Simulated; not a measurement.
## Mo2COS MXene monolayer in a perpendicular field

What dipole does a perpendicular field induce in the Mo2COS MXene monolayer? A positive field points along +c.

Program: an electronic-structure code. Level of theory: plane-wave DFT, RPBE-D3(BJ), built-in PAW, in the first sound run; inputs show where later runs differ. Results are calculated unless marked as measured.

**1. The structure**

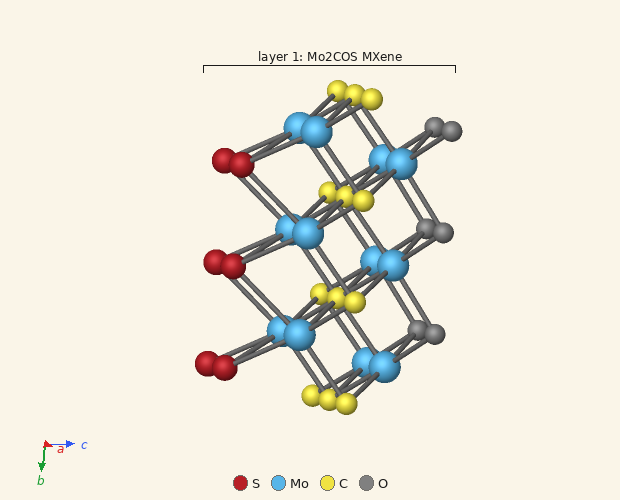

The cell as given, from the side, with the c axis across the page (sulfur red, molybdenum blue, carbon yellow, oxygen grey). 2×3×1 cells are drawn. Some periodic images of atoms are drawn too.

The cell holds 5 atoms: 1 S, 2 Mo, 1 C and 1 O. Its edges and angles: a = 3.025 Å, b = 3.025 Å, c = 23.151 Å, α = 90.0°, β = 90.0°, γ = 120.0°. Vacuum lies along c.

**2. Relaxing the slab**

The starting cell is a guess, so the in-plane lattice and the atoms are relaxed first, with the slab cut off from its images along the normal. The program lengthens the vector along the normal by itself, so c and the volume that it reports differ from the typed ones.

input.yaml

```yaml
crystal:
  lattice:
    - [3.024736, 0.0, 0.0]
    - [-1.512368, 2.6194982157, 0.0]
    - [0.0, 0.0, 23.1513579428]
  atoms:
    - { symbol: S, position: [0.3333333333, 0.6666666667, 0.3887460953] }
    - { symbol: Mo, position: [0.6666666667, 0.3333333333, 0.4621049905] }
    - { symbol: C, position: [0.0, 0.0, 0.5136561887] }
    - { symbol: Mo, position: [0.3333333333, 0.6666666667, 0.5652073868] }
    - { symbol: O, position: [0.6666666667, 0.3333333333, 0.6112539047] }
  periodic: [true, true, false]
kpoints:
  mp_grid: { grid: [12, 12, 1] }
hamiltonian:
  xc: rpbe
  dispersion: d3bj
scf:
  occupations: { method: fermi_dirac, width: 0.05 }
  convergence: { dr2_threshold: 1.0e-09 }
relax:
  f_tol: 0.004
  max_steps: 90
  cell: {}
output:
  write_potential: true
  write_density: true
  volumetric_format: npy
```

The run is started by

```sh
$ dft run input.yaml --threads 2 --pin off --max-ram 3072MiB --backend cpu --events-out ev --progress --plain --runs-dir out
```

Numbers of over 12 decimals in the logs are rounded to 6 here.

Log:

```text
Warning: crystal.periodic: the lattice vector that does not repeat stood 0.000° off the slab's normal, 23.151 Å along it as the deck builds it. The run solves the slab on a vector along the normal, 34.103 Å long, with every atom where it was (on the deck's vector they left 18.00 Å outside them, and the widest stretch free of ions among them is 1.70 Å). A fractional position that the run reports is one of the run's ce [...]
Warning: relax.cell: scf.convergence.dr2_threshold = 1e-9 eV is looser than the 2.17804519824e-10 eV advised for a relaxation that steers and ends on the stress (1e-10 eV for each atom of the cell: 5, times the square of relax.cell.stress_2d_tol = 0.05 N/m over 15.2 Å (the atoms' height at the walk's start and 5 Å past either face), 3.300e-2 GPa, over a crystal's default 0.05). What an SCF threshold leaves in a stress goes as its square root, and in the free energy as the threshold itself, and one threshold admits the most on a small cell: [figures from the program's tests cut] Set scf.convergence.dr2_threshold to 2.17804519824e-10 eV or tighter. [rest of the remark cut]
crystal.periodic: the lattice vector that does not repeat stood 0.000° off the slab's normal, 23.151 Å along it as the deck builds it. The run solves the slab on a vector along the normal, 34.103 Å long, with every atom where it was (on the deck's vector they left 18.00 Å outside them, and the widest stretch free of ions among them is 1.70 Å). A fractional position that the run reports is one of the run's cell, which [...]
Engine: dft, aarch64-unknown-linux-gnu
Pseudopotentials: kind: paw
Pseudopotential: S, paw, valence charge 6, recommended cutoff 420 eV (normal), S.paw
Pseudopotential: Mo, paw, valence charge 14, recommended cutoff 420 eV (normal), Mo.paw
Pseudopotential: C, paw, valence charge 4, recommended cutoff 420 eV (normal), C.paw
Pseudopotential: O, paw, valence charge 6, recommended cutoff 420 eV (normal), O.paw
Functional definition: RPBE
  parameter kappa = 0.804
  parameter beta = 0.066725
  exchange = rpbe_x(kappa = kappa, mu = beta*pi^2/3)
  correlation = pbe_c(beta = beta)
Crystal: 5 atoms, lattice volume = 270.206 Å³
Basis set: ecut = 420 eV, 5213 PW (Γ), exchange–correlation on 48×48×480 points (8 copies of the dense FFT grid, shifted against one another)
Bands: 27, of which v1, the nominal top of the filled ones, is band 22 counted from 1 (21 counted from 0)
Symmetry: 6 space group operations
Space group: P3m1 (ITA 156), of the structure as read, at distance tolerance 6.5e-5 Å
k-points: 19 of 144 (time reversal used)
Non-local potential: S, projectors of the file, l = 0: 2, l = 1: 2, l = 2: 2
Non-local potential: Mo, projectors of the file, l = 0: 3, l = 1: 2, l = 2: 2, l = 3: 1
Non-local potential: C, projectors of the file, l = 0: 2, l = 1: 2, l = 2: 1
Non-local potential: O, projectors of the file, l = 0: 2, l = 1: 2, l = 2: 1
PAW form: soft (Blöchl's): semilocal exchange-correlation on the pseudo side does not see the compensation charge
PAW frozen core: S, regenerated for the run's functional, and the local potential with it (the file was generated under x = pbe(κ = 0.804, μ = 0.219515), c = pbe(β = 0.066725))
PAW frozen core: Mo, regenerated for the run's functional, and the local potential with it (the file was generated under x = pbe(κ = 0.804, μ = 0.219515), c = pbe(β = 0.066725))
PAW frozen core: C, regenerated for the run's functional, and the local potential with it (the file was generated under x = pbe(κ = 0.804, μ = 0.219515), c = pbe(β = 0.066725))
PAW frozen core: O, regenerated for the run's functional, and the local potential with it (the file was generated under x = pbe(κ = 0.804, μ = 0.219515), c = pbe(β = 0.066725))
PAW one-centre angular grid: S, 110 points (default); XC on 64 Gauss nodes
PAW one-centre angular grid: Mo, 590 points (default); XC on 64 Gauss nodes
PAW one-centre angular grid: C, 110 points (default); XC on 64 Gauss nodes
PAW one-centre angular grid: O, 110 points (default); XC on 64 Gauss nodes
Initial density: superposition of atomic densities (neutral atoms: chi_scale 0, normalization atom), corrected by the library's trained network
Initial wavefunctions: pseudopotential atomic-orbital guess
Functional: x = rpbe, c = pbe(β = 0.066725)
SCF iter   1: F=—  HF=-11662.370764 eV  |F-HF|=—  |Δ(HF+E_count)|=         —  Δρ=5.65e-3  dr2=8.71e-1  ethr=1.77e-3  ⟨swp⟩=14.4  Hψ=4286  notcnv=0
preconditioner: auto → LDOS  [metal: Δε(μ)=0.027 eV  Ē_g=8.175 eV  σ=0.050 eV  W_gap=0.13  n_scr=20 (ndim 8)  ℏωp=12.0 eV  f_vac=0.753  D(μ)=3.92/eV (n_scr^D=16)  β→1.0]
SCF iter   2: F=—  HF=-11662.344888 eV  |F-HF|=—  |Δ(HF+E_count)|=   2.59e-2  Δρ=2.06e-3  dr2=1.96e-2  ethr=1.77e-3  ⟨swp⟩=2.0  Hψ=717  notcnv=0
SCF iter   3: F=—  HF=-11662.345595 eV  |F-HF|=—  |Δ(HF+E_count)|=   7.07e-4  Δρ=7.96e-4  dr2=8.22e-3  ethr=4.45e-5  ⟨swp⟩=3.8  Hψ=1394  notcnv=0
SCF iter   4: F=—  HF=-11662.345468 eV  |F-HF|=—  |Δ(HF+E_count)|=   1.27e-4  Δρ=2.84e-4  dr2=4.66e-4  ethr=1.87e-5  ⟨swp⟩=2.9  Hψ=919  notcnv=0
SCF iter   5: F=—  HF=-11662.345445 eV  |F-HF|=—  |Δ(HF+E_count)|=   2.30e-5  Δρ=1.03e-4  dr2=1.07e-4  ethr=1.06e-6  ⟨swp⟩=3.4  Hψ=1128  notcnv=0
SCF iter   6: F=—  HF=-11662.345463 eV  |F-HF|=—  |Δ(HF+E_count)|=   1.78e-5  Δρ=3.12e-5  dr2=9.39e-6  ethr=2.43e-7  ⟨swp⟩=2.0  Hψ=774  notcnv=0
SCF iter   7: F=—  HF=-11662.345463 eV  |F-HF|=—  |Δ(HF+E_count)|=   1.94e-7  Δρ=7.27e-6  dr2=2.15e-7  ethr=2.13e-8  ⟨swp⟩=3.3  Hψ=1084  notcnv=0
SCF iter   8: F=—  HF=-11662.345566 eV  |F-HF|=—  |Δ(HF+E_count)|=   1.02e-4  Δρ=2.26e-6  dr2=2.86e-8  ethr=4.88e-10  ⟨swp⟩=3.9  Hψ=1361  notcnv=0
SCF iter   9: F=—  HF=-11662.345566 eV  |F-HF|=—  |Δ(HF+E_count)|=   7.00e-8  Δρ=7.44e-7  dr2=5.20e-9  ethr=6.50e-11  ⟨swp⟩=3.2  Hψ=1079  notcnv=0
SCF iter  10: F=-11662.345566 eV  HF=-11662.345566 eV  |F-HF|=7.78e-9  |Δ(HF+E_count)|=   1.11e-8  Δρ=1.57e-7  dr2=1.32e-10  ethr=2.27e-12  ⟨swp⟩=13.9  Hψ=4956  notcnv=0
SCF 1 converged in 10 iterations: F = -11662.345566 eV  dr2 = 1.32e-10
  greatest PAW one-centre occupation: 0.998 electrons in one spin orbital (limit 2), on the Mo atom at site 1 (counted from 0), in its partial waves of l = 0
relax step   1: F+E_penalty+E_count = -11662.34556569 eV  Δ(F+E_penalty+E_count) = +0.000e0 eV  max|allowed force component| = 2.549e0 eV/Å  Δτ_max = 0.0000 Å  P = -6.337 N/m  Ω = 270.206 Å³  fix = [c, alpha, beta]  reactions: c +0.000 N/m  (10 SCF iters, accepted)
Crystal: 5 atoms, lattice volume = 264.368 Å³
[...]
SCF iter   2: F=—  HF=-11662.590493 eV  |F-HF|=—  |Δ(HF+E_count)|=   3.29e-3  Δρ=2.08e-3  dr2=1.26e-1  ethr=1.47e-4  ⟨swp⟩=3.4  Hψ=1070  notcnv=0
SCF iter   3: F=—  HF=-11662.584294 eV  |F-HF|=—  |Δ(HF+E_count)|=   6.20e-3  Δρ=6.13e-4  dr2=7.73e-3  ethr=1.47e-4  ⟨swp⟩=3.3  Hψ=981  notcnv=0
SCF iter   4: F=—  HF=-11662.584300 eV  |F-HF|=—  |Δ(HF+E_count)|=   5.80e-6  Δρ=2.38e-4  dr2=2.44e-4  ethr=1.76e-5  ⟨swp⟩=2.8  Hψ=866  notcnv=0
SCF iter   5: F=—  HF=-11662.584276 eV  |F-HF|=—  |Δ(HF+E_count)|=   2.37e-5  Δρ=8.22e-5  dr2=1.57e-5  ethr=5.54e-7  ⟨swp⟩=3.6  Hψ=1256  notcnv=0
SCF iter   6: F=—  HF=-11662.584300 eV  |F-HF|=—  |Δ(HF+E_count)|=   2.33e-5  Δρ=3.03e-5  dr2=2.55e-6  ethr=3.56e-8  ⟨swp⟩=3.7  Hψ=1207  notcnv=0
SCF iter   7: F=—  HF=-11662.584400 eV  |F-HF|=—  |Δ(HF+E_count)|=   1.00e-4  Δρ=1.32e-5  dr2=4.86e-7  ethr=5.79e-9  ⟨swp⟩=3.4  Hψ=1253  notcnv=0
SCF iter   8: F=—  HF=-11662.584399 eV  |F-HF|=—  |Δ(HF+E_count)|=   1.49e-7  Δρ=2.69e-6  dr2=2.05e-8  ethr=1.10e-9  ⟨swp⟩=3.2  Hψ=1144  notcnv=0
SCF iter   9: F=—  HF=-11662.584399 eV  |F-HF|=—  |Δ(HF+E_count)|=   5.05e-8  Δρ=1.32e-6  dr2=3.64e-9  ethr=4.65e-11  ⟨swp⟩=3.8  Hψ=1336  notcnv=0
SCF iter  10: F=-11662.584399 eV  HF=-11662.584399 eV  |F-HF|=3.86e-10  |Δ(HF+E_count)|=   1.83e-9  Δρ=2.78e-7  dr2=1.30e-10  ethr=2.27e-12  ⟨swp⟩=13.8  Hψ=4955  notcnv=0
SCF 3 converged in 10 iterations: F = -11662.584399 eV  dr2 = 1.30e-10
relax step   3: F+E_penalty+E_count = -11662.58439945 eV  Δ(F+E_penalty+E_count) = -1.570e-2 eV  max|allowed force component| = 7.968e-1 eV/Å  Δτ_max = 0.0578 Å  P = +1.300 N/m  Ω = 270.701 Å³  energy of the carried Pulay correction = -1.927e-4 eV  fix = [c, alpha, beta]  reactions: c +0.000 N/m  (10 SCF iters, accepted)
[...]
relax step   4: F+E_penalty+E_count = -11662.59925543 eV  Δ(F+E_penalty+E_count) = -1.486e-2 eV  max|allowed force component| = 1.330e-1 eV/Å  Δτ_max = 0.0346 Å  P = -0.481 N/m  Ω = 270.070 Å³  energy of the carried Pulay correction = +5.298e-5 eV  fix = [c, alpha, beta]  reactions: c +0.000 N/m  (10 SCF iters, accepted)
[...]
relax step   5: F+E_penalty+E_count = -11662.60027899 eV  Δ(F+E_penalty+E_count) = -1.024e-3 eV  max|allowed force component| = 2.912e-2 eV/Å  Δτ_max = 0.0092 Å  P = +0.073 N/m  Ω = 270.059 Å³  energy of the carried Pulay correction = +5.711e-5 eV  fix = [c, alpha, beta]  reactions: c +0.000 N/m  (9 SCF iters, accepted)
[...]
relax step   6: F+E_penalty+E_count = -11662.60027560 eV  Δ(F+E_penalty+E_count) = +3.383e-6 eV  max|allowed force component| = 5.299e-3 eV/Å  Δτ_max = 0.0008 Å  P = +0.025 N/m  Ω = 270.125 Å³  energy of the carried Pulay correction = +3.138e-5 eV  fix = [c, alpha, beta]  reactions: c +0.000 N/m  (7 SCF iters, accepted)
[...]
relax step   7: F+E_penalty+E_count = -11662.60025890 eV  Δ(F+E_penalty+E_count) = +1.670e-5 eV  max|allowed force component| = 1.817e-3 eV/Å  Δτ_max = 0.0003 Å  P = -0.000 N/m  Ω = 270.173 Å³  energy of the carried Pulay correction = +1.287e-5 eV  fix = [c, alpha, beta]  reactions: c -0.000 N/m  (5 SCF iters, accepted)
Initial wavefunctions: pseudopotential atomic-orbital guess (no wavefunctions were taken with the density)
iter 1 solved again at ethr=1.60e-7 eV; its pass at ethr=3.10e-3 eV (dr2=7.02e-5 eV) is discarded
SCF iter   1: F=—  HF=-11662.600089 eV  |F-HF|=—  |Δ(HF+E_count)|=         —  Δρ=7.90e-7  dr2=1.31e-9  ethr=1.60e-7  ⟨swp⟩=7.9  Hψ=7510  notcnv=0
eigensolver tolerance schedule: the retry pair's looser diagonalisation over-reported the residual by 53520.65 of it (diagonalisation noise at an unbounded share of the residual, at the tolerance the schedule requests for it); recorded, not acted on — ethr = c·dr2/N_el stays at c = 1.0e-1
SCF iter   2: F=—  HF=-11662.600256 eV  |F-HF|=—  |Δ(HF+E_count)|=   1.66e-4  Δρ=1.06e-6  dr2=6.66e-9  ethr=2.98e-12  ⟨swp⟩=8.1  Hψ=2935  notcnv=0
SCF iter   3: F=-11662.600256 eV  HF=-11662.600256 eV  |F-HF|=7.28e-12  |Δ(HF+E_count)|=  7.22e-10  Δρ=4.82e-7  dr2=3.00e-10  ethr=2.27e-12  ⟨swp⟩=15.5  Hψ=5629  notcnv=0
SCF 8 converged in 3 iterations: F = -11662.600256 eV  dr2 = 3.00e-10
relax step   8: F+E_penalty+E_count = -11662.60025553 eV  Δ(F+E_penalty+E_count) = +3.367e-6 eV  max|allowed force component| = 1.816e-3 eV/Å  Δτ_max = 0.0000 Å  P = +0.003 N/m  Ω = 270.173 Å³  fix = [c, alpha, beta]  reactions: c +0.000 N/m  stress off target by 2.84e-3 N/m on what of the cell is left free  SCF on the basis re-selected at this cell (its energy is not comparable with the rows above)  (3 SCF iters)
basis re-selected at this cell: Δ(F+E_penalty+E_count) = +3.367e-6 eV, ΔP = +0.003 N/m vs the last step (what re-selecting the basis moved, of the pressure what is left beyond the Pulay correction that the steps carried, after the strain that the cell walked since its last selection, with what the two solves' SCF thresholds leave and, on support functions, any second-order correction that the steps lacked; it is no m [...]
SCF converged after 3 iterations
Free energy (F): -11662.600256 eV
Harris-Foulkes:  -11662.600256 eV  (|F-HF|=7.28e-12)
Internal energy: -11662.591929 eV  (E = F + TS)
E sigma→0 (E₀):  -11662.596092 eV
Entropy (-TS):   -0.008326 eV (-1.665 meV/atom)
Fermi energy:    -5.601452 eV
--- Per-component energies (eV) ---
  E_band       = -1124.202114
  E_kinetic    = 1266.015156
  E_local      = -148789.502692  (includes V_loc(G=0)·N_el)
  E_nonlocal   = 384.055034
  E_hartree    = 73526.055815
  E_xc         = -591.866794
  E_vxc        = -705.962914  (∫ρ·V_xc dr)
  E_paw        = -7278.428932  (= ΣΔE_a)
  E_vpaw       = -330.919790  (= ΣTr[D̂ρ^β])
  E_aug_tail   = 0.002455  (compensation charges beyond the density's cutoff)
  E_ewald      = 69830.884588
  E_disp       = -9.552110  (pairwise vdW)
  E_core_change = -0.254449  (= ΣΔE_core)
  E_smearing   = -0.008326  (= −TS)
  E_closure    = -0.000000  (closes the sum)
  Σ components = -11662.600256   (vs F -11662.600256, Δ=0.00e0)
--- Forces (eV/Å), atoms counted from 1 ---
  atom   1  S      0.00000000    -0.00000000     0.00085289
  atom   2  Mo     0.00000000     0.00000000    -0.00181667
  atom   3  C     -0.00000000    -0.00000000     0.00105762
  atom   4  Mo     0.00000000     0.00000000     0.00038359
  atom   5  O      0.00000000     0.00000000    -0.00048025
  max |Σ_I F_I| component: 2.82e-6 eV/Å
--- 2D stress c σ (N/m, compression-positive) ---
        0.002835       0.000000      -0.000000
        0.000000       0.002835      -0.000000
       -0.000000      -0.000000       0.000000
  P = ½ c Tr σ = 0.0028 N/m
--- Band table (eV; the first three rows and the last of 19) ---
  k-point 0: bands = [... 18 lower, -8.1662, -8.1662, -6.8952, -6.4225, -6.4225, -5.3650, -5.3650, -3.9249, ... 1 higher]
  k-point 1: bands = [... 18 lower, -8.3247, -8.2892, -7.2735, -6.3287, -6.1377, -5.2905, -5.2003, -3.8174, ... 1 higher]
  k-point 2: bands = [... 18 lower, -8.3140, -8.3072, -7.7956, -6.3162, -5.8612, -5.1466, -4.6603, -4.1207, ... 1 higher]
  k-point 18: bands = [... 18 lower, -9.9440, -9.7356, -6.3401, -6.2408, -5.7210, -4.5015, -3.9100, -3.8734, ... 1 higher]
  the weakly bound empty levels are not read free of the cell's end (no_gap_told)
--- Relaxed structure (7 steps of the walk, 7 accepted, 1 SCFs on fresh bases) ---
  F+E_penalty+E_count = -11662.60025553 eV   max|allowed force component| = 1.816e-3 eV/Å   (the final SCF, on the basis selected at the relaxed cell)
  cell:  # Å, volume = 270.1727 Å³
    - [3.024551, 0.0, 0]
    - [-1.512276, 2.619338, 0]
    - [0, 0, 34.102716]
  atoms:
    - { symbol: S, position: [0.333333, 0.666667, 0.266731] }
    - { symbol: Mo, position: [0.666667, 0.333333, 0.315812] }
    - { symbol: C, position: [0, 0, 0.348162] }
    - { symbol: Mo, position: [0.333333, 0.666667, 0.380108] }
    - { symbol: O, position: [0.666667, 0.333333, 0.414178] }
```

Elapsed: 2.9 min, on 2 threads of Arm Neoverse N1, shared host; peak memory 0.54 GiB; 4.2 min of CPU time.

The steps of the relaxation:

| step | energy less that of the first step (eV) | largest force component (eV/Å) | volume (Å³) |
| --- | --- | --- | --- |
| 1 | 0.0000 | 2.5490 | 270.21 |
| 2 | -0.2231 | 0.7954 | 264.37 |
| 3 | -0.2388 | 0.7968 | 270.70 |
| 4 | -0.2537 | 0.1330 | 270.07 |
| 5 | -0.2547 | 0.0291 | 270.06 |
| 6 | -0.2547 | 0.0053 | 270.13 |
| 7 | -0.2547 | 0.0018 | 270.17 |
| 8* | -0.2547 | 0.0018 | 270.17 |

Relaxation steps marked * repeat the geometry before them on a plane-wave basis chosen anew for their cell, so energy and pressure can jump there.

Forces are held to the 6 operations that the run works with; a distortion that breaks them can't arise in this run.

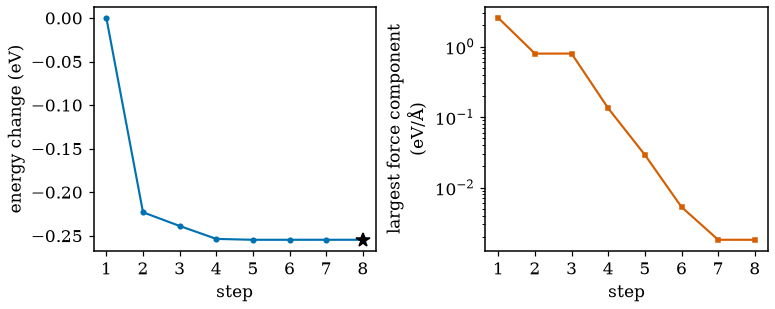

Energy and largest force along the relaxation. Stars mark steps on a basis chosen anew.

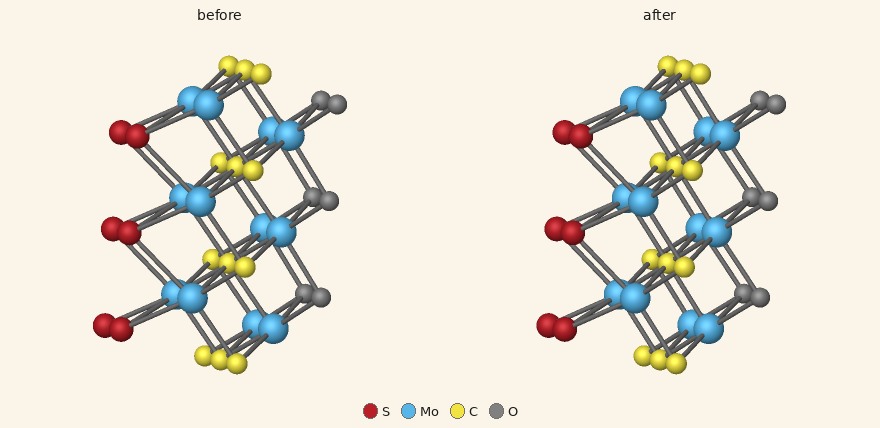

Before and after, at one scale.

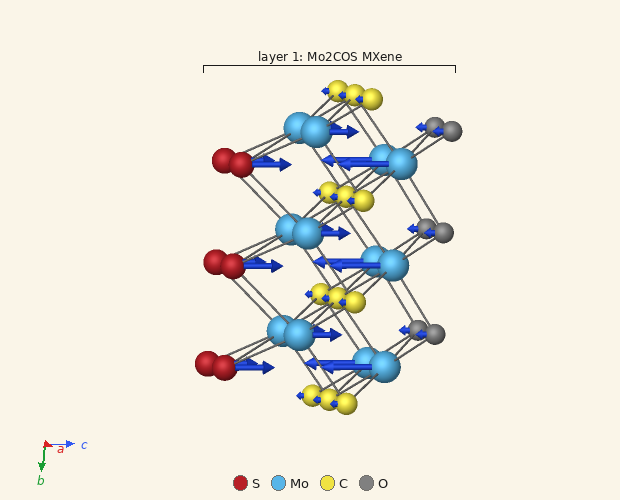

Displacements in the relaxation, exaggerated, measured against the changing cell; the longest in the cell stands for 0.12 Å. 2×3×1 cells are drawn. Some periodic images of atoms are drawn too.

| cell as run | before | after | change |
| --- | --- | --- | --- |
| a (Å) | 3.025 | 3.025 | -0.0 % |
| b (Å) | 3.025 | 3.025 | -0.0 % |

The atoms that moved most (Å, along periodic axes as changes of fractional coordinates times the final cell, across vacuum about the mean position):

| atom | dx | dy | dz | length |
| --- | --- | --- | --- | --- |
| Mo4 | 0.000 | 0.000 | -0.123 | 0.123 |
| S1 | 0.000 | 0.000 | 0.096 | 0.096 |
| Mo2 | 0.000 | 0.000 | 0.072 | 0.072 |
| O5 | 0.000 | 0.000 | -0.027 | 0.027 |
| C3 | 0.000 | 0.000 | -0.019 | 0.019 |

Final coordinates:

```xyz
5
Lattice="3.0246 0.0000 0.0000 -1.5123 2.6193 0.0000 0.0000 0.0000 34.1027" Properties=species:S:1:pos:R:3
S     0.0000    1.7462    9.0963
Mo    1.5123    0.8731   10.7700
C     0.0000    0.0000   11.8733
Mo    0.0000    1.7462   12.9627
O     1.5123    0.8731   14.1246
```

Numbers from this step:

- energy at zero smearing: -11662.5961 eV

The lattice constant a goes from 3.025 to 3.025 Å.

(Part 1 of 3 ends here.)

[Logs are printed without paths, hosts, clocks, repeated set-up lines and the standing remarks that a program may print on its own settings, such as how far it seeks lower states.]

[Hosts, paths, dates, database ids (printed as entryN), source tags and the programs' standing remarks are cut or masked in the printed files.]

[Maps of the electrostatic potential energy from the program leave out the sawtooth potential of an applied field or a dipole correction, so their vacuum need not be flat; planar profiles and work functions include it.]
